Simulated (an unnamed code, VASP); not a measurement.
# KTaO3 (KTaO3 (001), KO below and TaO2 above, 4 units): VASP beside the unnamed code

Wanted: the spread between two codes on one cell, functional and k mesh.

Program: the unnamed code. Level of theory: plane waves, with VASP 6.6.1 beside it; single point at PBE. Results are calculated unless marked as measured.

## 1. Set-up

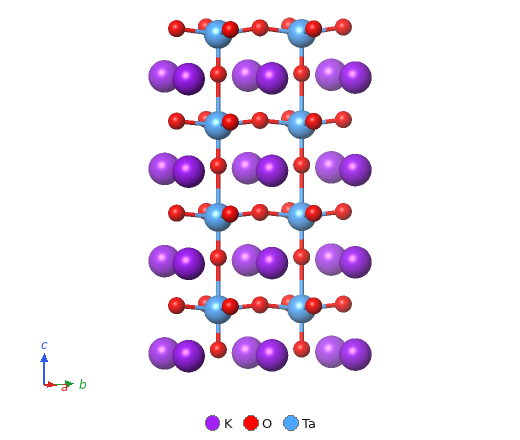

The starting structure, seen from the side, with the c axis up (potassium purple, oxygen red, tantalum blue). 1×2×1 cells are drawn. Some periodic images of atoms are drawn too.

The cell holds 20 atoms: 4 K, 12 O and 4 Ta. Cell: a = 3.990 Å, b = 3.990 Å, c = 31.965 Å, α = 90.0°, β = 90.0°, γ = 90.0°. It derives from KTaO3 (perovskite KTaO3). Vacuum lies along c.

## 2. VASP: single point, PBE

With cell and atoms fixed, the geometry can't cause a difference; cores, projectors, grids and the points listed under the comparison can.

Lines of VASP's logs that name or quote its potential files are left out.

INCAR reads:

```
SYSTEM = KTaO3
PREC = Normal
ENCUT = 400
EDIFF = 1E-06
NELM = 120
ISMEAR = -1
SIGMA = 0.03
LREAL = Auto
ALGO = Fast
GGA = PE
NBANDS = 104
LORBIT = 11
LWAVE = .FALSE.
LCHARG = .TRUE.
IDIPOL = 3
LDIPOL = .TRUE.
DIPOL = 0.5 0.5 0.506
LVHAR = .TRUE.
LVACPOTAV = .TRUE.
LELF = .TRUE.
NEDOS = 1500
```

POSCAR reads:

```
KTaO3
1.0
    3.9900000000      0.0000000000      0.0000000000
    0.0000000000      3.9900000000      0.0000000000
    0.0000000000      0.0000000000     31.9650000000
K O Ta
4 12 4
Direct
    0.0000000000      0.0000000000      0.2647534231
    0.0000000000      0.0000000000      0.3976153401
    0.0000000000      0.0000000000      0.5303061743
    0.0000000000      0.0000000000      0.6635156601
    0.5000000000      0.5000000000      0.2713604486
    0.0000000000      0.5000000000      0.3354148100
    0.5000000000      0.0000000000      0.3354148100
    0.5000000000      0.5000000000      0.4040045836
    0.0000000000      0.5000000000      0.4685886274
    0.5000000000      0.0000000000      0.4685886274
    0.5000000000      0.5000000000      0.5362462720
    0.0000000000      0.5000000000      0.6009969689
    0.5000000000      0.0000000000      0.6009969689
    0.5000000000      0.5000000000      0.6680506981
    0.0000000000      0.5000000000      0.7341828528
    0.5000000000      0.0000000000      0.7341828528
    0.5000000000      0.5000000000      0.3290168003
    0.5000000000      0.5000000000      0.4619662309
    0.5000000000      0.5000000000      0.5941903519
    0.5000000000      0.5000000000      0.7254315249
```

KPOINTS reads:

```
Automatic mesh
0
Gamma
8 8 1
0 0 0
```

The projector-augmented-wave data sets are K_pv, O and Ta (PBE family, release 64).

Run with:

```bash
$ mpirun -np 4 vasp_std
```

Numbers of over 12 decimals in the logs are rounded to 6 here.

The log of the run:

```text
[banner, memory and clock lines left out]
running    4 mpi-ranks, on    1 nodes
 distrk:  each k-point on    4 cores,    1 groups
 distr:  one band on    1 cores,    4 groups

 POSCAR found type information on POSCAR K O Ta
 POSCAR found :  3 types and      20 ions
 LDA part: xc-table for (Slater+PW92), standard interpolation
 POSCAR, INCAR and KPOINTS ok, starting setup
 FFT: planning ... GRIDC
 FFT: planning ... GRID_SOFT
 FFT: planning ... GRID
 WAVECAR not read
 entering main loop
       N       E                     dE             d eps       ncg     rms          rms(c)
DAV:   1     0.896867706668E+03    0.89687E+03   -0.44980E+04  3176   0.828E+02
DAV:   2    -0.819029941314E+02   -0.97877E+03   -0.92595E+03  3848   0.256E+02
DAV:   3    -0.195593042459E+03   -0.11369E+03   -0.11224E+03  4064   0.908E+01
DAV:   4    -0.198134399565E+03   -0.25414E+01   -0.25345E+01  3960   0.147E+01
DAV:   5    -0.198179922394E+03   -0.45523E-01   -0.45491E-01  4336   0.185E+00    0.674E+01
RMM:   6    -0.165025806629E+03    0.33154E+02   -0.99990E+01  3725   0.216E+01    0.267E+01
RMM:   7    -0.163590705068E+03    0.14351E+01   -0.61884E+00  4138   0.598E+00    0.149E+01
RMM:   8    -0.163135814404E+03    0.45489E+00   -0.21764E+00  4128   0.381E+00    0.278E+00
RMM:   9    -0.163003459653E+03    0.13235E+00   -0.27079E-01  4279   0.122E+00    0.828E-01
RMM:  10    -0.162978452899E+03    0.25007E-01   -0.89710E-02  4226   0.688E-01    0.590E-01
RMM:  11    -0.162962081049E+03    0.16372E-01   -0.18160E-02  4262   0.290E-01    0.370E-01
RMM:  12    -0.162955491966E+03    0.65891E-02   -0.68382E-03  4248   0.198E-01    0.152E-01
RMM:  13    -0.162950750998E+03    0.47410E-02   -0.48386E-03  4216   0.140E-01    0.103E-01
RMM:  14    -0.162950689954E+03    0.61044E-04   -0.11782E-03  4395   0.629E-02    0.574E-02
[...]
RMM:  20    -0.162953468227E+03   -0.12222E-03   -0.17295E-05  3926   0.613E-03    0.411E-03
RMM:  21    -0.162953534593E+03   -0.66366E-04   -0.51447E-06  3681   0.378E-03    0.186E-03
RMM:  22    -0.162953586245E+03   -0.51652E-04   -0.25597E-06  3525   0.260E-03    0.136E-03
RMM:  23    -0.162953608364E+03   -0.22119E-04   -0.90548E-07  3342   0.169E-03    0.702E-04
RMM:  24    -0.162953620086E+03   -0.11722E-04   -0.41083E-07  3252   0.111E-03    0.450E-04
RMM:  25    -0.162953622780E+03   -0.26944E-05   -0.85279E-08  2723   0.648E-04    0.163E-04
RMM:  26    -0.162953623930E+03   -0.11500E-05   -0.30503E-08  2689   0.555E-04    0.220E-04
RMM:  27    -0.162953624235E+03   -0.30476E-06   -0.18976E-09  2234   0.373E-04
|                                                                             |
|           W    W    AA    RRRRR   N    N  II  N    N   GGGG   !!!           |
|           W    W   A  A   R    R  NN   N  II  NN   N  G    G  !!!           |
|           W    W  A    A  R    R  N N  N  II  N N  N  G       !!!           |
|           W WW W  AAAAAA  RRRRR   N  N N  II  N  N N  G  GGG   !            |
|           WW  WW  A    A  R   R   N   NN  II  N   NN  G    G                |
|           W    W  A    A  R    R  N    N  II  N    N   GGGG   !!!           |
|                                                                             |
|     Did not find any points to average over, which means that no vacuum     |
|     field-free region was found. Please increase the size of  your cell     |
|     in the dimension of the dipole correction to obtain accurate            |
|     workfunction values.                                                    |
|                                                                             |

   1 F= -.16295362E+03 E0= -.16295362E+03  d E =-.554904E-10
```

Parts of OUTCAR (step 2):

```text
ion  position               nearest neighbor table
   1  0.000  0.000  0.265-   5 2.83   5 2.83   5 2.83   5 2.83   6 3.01   7 3.01   7 3.01   6 3.01
                            17 3.49  17 3.49  17 3.49  17 3.49   2 4.25
   2  0.000  0.000  0.398-   6 2.82   7 2.82   6 2.82   7 2.82   8 2.83   8 2.83   8 2.83   8 2.83
                             9 3.02  10 3.02  10 3.02   9 3.02  18 3.49  18 3.49  18 3.49  18 3.49
   3  0.000  0.000  0.530-   9 2.81  10 2.81   9 2.81  10 2.81  11 2.83  11 2.83  11 2.83  11 2.83
                            12 3.01  13 3.01  13 3.01  12 3.01  19 3.48  19 3.48  19 3.48  19 3.48
   4  0.000  0.000  0.664-  12 2.82  13 2.82  12 2.82  13 2.82  14 2.83  14 2.83  14 2.83  14 2.83
                            15 3.01  16 3.01  16 3.01  15 3.01  20 3.45  20 3.45  20 3.45  20 3.45
   5  0.500  0.500  0.271-  17 1.84   1 2.83   1 2.83   1 2.83   1 2.83
   6  0.000  0.500  0.335-  17 2.01  17 2.01   2 2.82   2 2.82   1 3.01   1 3.01
   7  0.500  0.000  0.335-  17 2.01  17 2.01   2 2.82   2 2.82   1 3.01   1 3.01
   8  0.500  0.500  0.404-  18 1.85  17 2.40   2 2.83   2 2.83   2 2.83   2 2.83
   9  0.000  0.500  0.469-  18 2.01  18 2.01   3 2.81   3 2.81   2 3.02   2 3.02
  10  0.500  0.000  0.469-  18 2.01  18 2.01   3 2.81   3 2.81   2 3.02   2 3.02
  11  0.500  0.500  0.536-  19 1.85  18 2.37   3 2.83   3 2.83   3 2.83   3 2.83
  12  0.000  0.500  0.601-  19 2.01  19 2.01   4 2.82   4 2.82   3 3.01   3 3.01
  13  0.500  0.000  0.601-  19 2.01  19 2.01   4 2.82   4 2.82   3 3.01   3 3.01
  14  0.500  0.500  0.668-  20 1.83  19 2.36   4 2.83   4 2.83   4 2.83   4 2.83
  15  0.000  0.500  0.734-  20 2.01  20 2.01   4 3.01   4 3.01
  16  0.500  0.000  0.734-  20 2.01  20 2.01   4 3.01   4 3.01
  17  0.500  0.500  0.329-   5 1.84   6 2.01   7 2.01   7 2.01   6 2.01   8 2.40   1 3.49   1 3.49
                             1 3.49   1 3.49   2 3.57   2 3.57   2 3.57   2 3.57
  18  0.500  0.500  0.462-   8 1.85   9 2.01  10 2.01  10 2.01   9 2.01  11 2.37   2 3.49   2 3.49
                             2 3.49   2 3.49   3 3.57   3 3.57   3 3.57   3 3.57
  19  0.500  0.500  0.594-  11 1.85  12 2.01  13 2.01  13 2.01  12 2.01  14 2.36   3 3.48   3 3.48
                             3 3.48   3 3.48   4 3.59   4 3.59   4 3.59   4 3.59
  20  0.500  0.500  0.725-  14 1.83  15 2.01  16 2.01  16 2.01  15 2.01   4 3.45   4 3.45   4 3.45
                             4 3.45

  LATTYP: Found a simple tetragonal cell.
 ALAT       =     3.9900000000
 C/A-ratio  =     8.0112781955

 Subroutine GETGRP returns: Found  8 space group operations
 (whereof  8 operations were pure point group operations)

The static configuration has the point symmetry C_4v.

 Found     15 irreducible k-points:

   k-points           NKPTS =     15   k-points in BZ     NKDIM =     15   number of bands    NBANDS=    104

   dimension x,y,z NGX =    20 NGY =   20 NGZ =  160
   dimension x,y,z NGXF=    40 NGYF=   40 NGZF=  320

   ENCUT  =  400.0 eV  29.40 Ry    5.42 a.u.   6.51  6.51 52.13*2*pi/ulx,y,z

   NELECT =     120.0000    total number of electrons

 k-points in reciprocal lattice and weights: Automatic mesh
   0.00000000  0.00000000  0.00000000       0.016
   0.12500000  0.00000000  0.00000000       0.062
   0.25000000  0.00000000  0.00000000       0.062
   0.37500000  0.00000000  0.00000000       0.062
   0.50000000  0.00000000  0.00000000       0.031
   0.12500000  0.12500000  0.00000000       0.062
   0.25000000  0.12500000  0.00000000       0.125
   0.37500000  0.12500000  0.00000000       0.125
   0.50000000  0.12500000  0.00000000       0.062
[...]
0.50000000  0.37500000  0.00000000       0.062
   0.50000000  0.50000000  0.00000000       0.016

 dipolmoment           0.000000      0.000000      0.169423 electrons x Angstroem

 average (electrostatic) potential at core
       1 -14.4919       2 -13.3873       3 -13.5907       4 -13.8043       5 -75.4964
       6 -75.6275       7 -75.6275       8 -75.8577       9 -75.7835      10 -75.7835
      11 -76.1610      12 -76.0432      13 -76.0432      14 -76.6246      15 -75.8926
      16 -75.8926      17 -43.2272      18 -43.5295      19 -43.8126      20 -43.8801

 E-fermi :  -1.2125

 k-point     1 :       0.0000    0.0000    0.0000
  band No.  band energies     occupation
    ...
     56      -2.8302      2.00000
     57      -2.7383      2.00000
     58      -2.7383      2.00000
     59      -2.6861      2.00000
     60      -2.6861      2.00000
     61      -0.0395      0.00000
     62       0.1391      0.00000
     63       0.2346      0.00000
     64       0.4335      0.00000
     65       1.1477      0.00000
    ...

 k-point     2 :       0.1250    0.0000    0.0000
  band No.  band energies     occupation
    ...
     56      -3.0362      2.00000
     57      -3.0030      2.00000
     58      -2.9370      2.00000
     59      -2.9114      2.00000
     60      -2.8933      2.00000
     61       0.4054      0.00000
     62       0.5867      0.00000
     63       0.6769      0.00000
     64       0.8745      0.00000
     65       1.1474      0.00000
    ...

 k-point     3 :       0.2500    0.0000    0.0000
  band No.  band energies     occupation
    ...
     56      -3.2623      2.00000
     57      -3.2360      2.00000
     58      -3.0941      2.00000
     59      -2.9012      2.00000
     60      -2.6344      2.00000
     61       1.1498      0.00000
     62       1.3803      0.00000
     63       1.4895      0.00000
     64       1.5560      0.00000
     65       1.6096      0.00000
    ...

  Total       -9.3674701     -9.3674701     -7.6117702      0.0000000      0.0000000      0.0000000
  in kB      -29.4925551    -29.4925551    -23.9649070      0.0000000      0.0000000      0.0000000
  external PRESSURE =     -27.6500057 kB  Pullay stress =       0.0000000 kB

  energy-cutoff  :      400.00
  volume of cell :      508.89
      direct lattice vectors                 reciprocal lattice vectors
     3.990000000  0.000000000  0.000000000     0.250626566  0.000000000  0.000000000
     0.000000000  3.990000000  0.000000000     0.000000000  0.250626566  0.000000000
     0.000000000  0.000000000 31.965000000     0.000000000  0.000000000  0.031284217

 POSITION                                       TOTAL-FORCE (eV/Angst)
 -----------------------------------------------------------------------------------
      0.00000      0.00000      8.46284         0.000000      0.000000     -0.025929
      0.00000      0.00000     12.70977         0.000000     -0.000000      0.004469
      0.00000      0.00000     16.95124         0.000000     -0.000000     -0.029241
      0.00000      0.00000     21.20928         0.000000     -0.000000     -0.004038
      1.99500      1.99500      8.67404         0.000000     -0.000000      0.012959
      0.00000      1.99500     10.72153         0.000000     -0.000000     -0.002682
      1.99500      0.00000     10.72153         0.000000      0.000000     -0.002682
      1.99500      1.99500     12.91401         0.000000     -0.000000     -0.009691
      0.00000      1.99500     14.97844        -0.000000      0.000000      0.017204
      1.99500      0.00000     14.97844         0.000000     -0.000000      0.017204
      1.99500      1.99500     17.14111        -0.000000     -0.000000      0.002508
      0.00000      1.99500     19.21087         0.000000     -0.000000      0.000297
      1.99500      0.00000     19.21087         0.000000     -0.000000      0.000297
      1.99500      1.99500     21.35424         0.000000     -0.000000      0.008326
      0.00000      1.99500     23.46815         0.000000      0.000000      0.018959
      1.99500      0.00000     23.46815         0.000000      0.000000      0.018959
      1.99500      1.99500     10.51702         0.000000     -0.000000      0.025173
      1.99500      1.99500     14.76675         0.000000     -0.000000     -0.005910
      1.99500      1.99500     18.99329        -0.000000     -0.000000     -0.026138
      1.99500      1.99500     23.18842         0.000000      0.000000     -0.020045
 -----------------------------------------------------------------------------------
    total drift:                                0.000000      0.000000     -0.034882

  FREE ENERGIE OF THE ION-ELECTRON SYSTEM (eV)
  ---------------------------------------------------
  free  energy   TOTEN  =      -162.9536242352 eV

  energy  without entropy=     -162.9536242351  energy(sigma->0) =     -162.95362424

 vacuum level on the upper side and lower side of the slab         3.739         1.814

 total charge
# of ion       s       p       d       tot
------------------------------------------
    1        0.068   6.095   0.089   6.252
    2        0.086   6.166   0.119   6.372
    3        0.087   6.170   0.121   6.379
    4        0.087   6.169   0.121   6.378
    5        1.594   3.447   0.000   5.041
    6        1.585   3.517   0.000   5.101
    7        1.585   3.517   0.000   5.101
    8        1.591   3.481   0.000   5.071
    9        1.585   3.514   0.000   5.099
   10        1.585   3.514   0.000   5.099
   11        1.590   3.482   0.000   5.073
   12        1.585   3.513   0.000   5.098
   13        1.585   3.513   0.000   5.098
   14        1.591   3.485   0.000   5.076
   15        1.585   3.480   0.000   5.064
   16        1.585   3.480   0.000   5.064
   17        0.685   1.124   3.397   5.206
   18        0.675   1.120   3.357   5.152
   19        0.674   1.118   3.358   5.151
   20        0.672   1.042   3.374   5.089
--------------------------------------------------
tot         22.079  70.948  13.938 106.966

[... 3 further parts left out ...]
```

(Part 1 of 2 ends here.)

[Lines on the potential files, build, host, timing and source positions are cut from VASP's logs without a mark.]

[Logs are printed without paths, hosts, clocks, repeated set-up lines and the standing remarks that a program may print on its own settings, such as how far it seeks lower states.]

[Hosts, paths, dates, database ids (printed as entryN), source tags and the programs' standing remarks are cut or masked in the printed files.]
